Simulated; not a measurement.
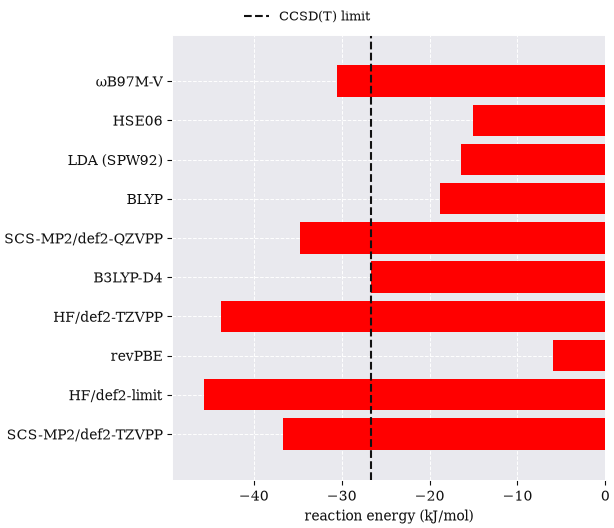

Electronic reaction energy of SiSbNH₆ ([NH2][SbH][SiH3]) → SiSbNH₆ ([SiH3][NH][SbH2]) (SMILES in brackets) at several levels (functionals in def2-TZVPP unless a basis is named), isolated molecules at PBE0-D4 triple-zeta geometries, minima by their frequencies, no zero-point or thermal terms. The line is frozen-core CCSD(T) at the basis limit (MP2 extrapolated from triple and quadruple zeta, plus CCSD(T) less MP2 in a smaller set). No dispersion term is added to HSE06, BLYP and revPBE. The distance of SCS-MP2/def2-QZVPP and SCS-MP2/def2-TZVPP to the limit includes basis error. Core potentials past Kr. The limit lies 4.5 kJ/mol from CCSD(T)/def2-TZVPP, so the line itself is uncertain by a part of that.

**Which level comes closest to the line (CCSD(T) limit), and which misses most?**

Closest B3LYP-D4 (−26.6 kJ/mol), against −26.7 kJ/mol; farthest revPBE (−5.9 kJ/mol).

**What range do the values span, the line included?**

From −45.6 kJ/mol (HF/def2-limit) to −5.9 kJ/mol (revPBE).

Caveats: outer-core shells are correlated without core-valence functions, which makes the correlated values less sure; spin-orbit coupling is left out, and with Sb it can shift these values.
